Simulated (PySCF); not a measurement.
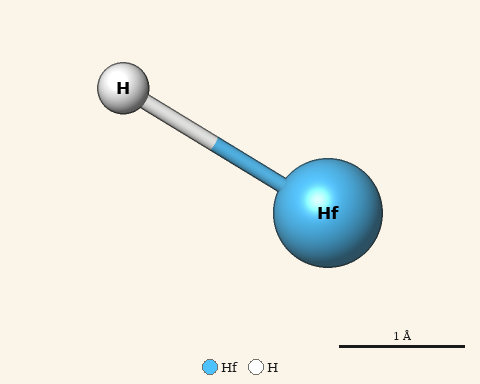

A diatomic species, drawn at its r2SCAN0/def2-TZVPPD (UKS) bond length. State: charge −1, triplet. Singly occupied orbitals: δ↑ π↑. Program: PySCF 2.14.0; Hf def2-TZVPPD with ECP60, H def2-TZVPPD; scalar-relativistic core potentials.

Give the equilibrium distance, the harmonic wavenumber and the dissociation energy to ground-configuration atoms with CAM-B3LYP/def2-TZVPPD (UKS); M06-2X/def2-TZVPPD (UKS); TPSS/def2-TZVPPD (UKS); TPSSh/def2-TZVPPD (UKS); r2SCAN0/def2-TZVPPD (UKS).

The species is HfH(-).

```
                      level  r_e (Å)  ω_e (cm⁻¹)  D_e (eV)
CAM-B3LYP/def2-TZVPPD (UKS)    1.967        1298      2.69
   M06-2X/def2-TZVPPD (UKS)    1.962        1273      2.85
     TPSS/def2-TZVPPD (UKS)    1.939        1367      3.04
    TPSSh/def2-TZVPPD (UKS)    1.941        1362      2.99
  r2SCAN0/def2-TZVPPD (UKS)    1.954        1337      2.98
```
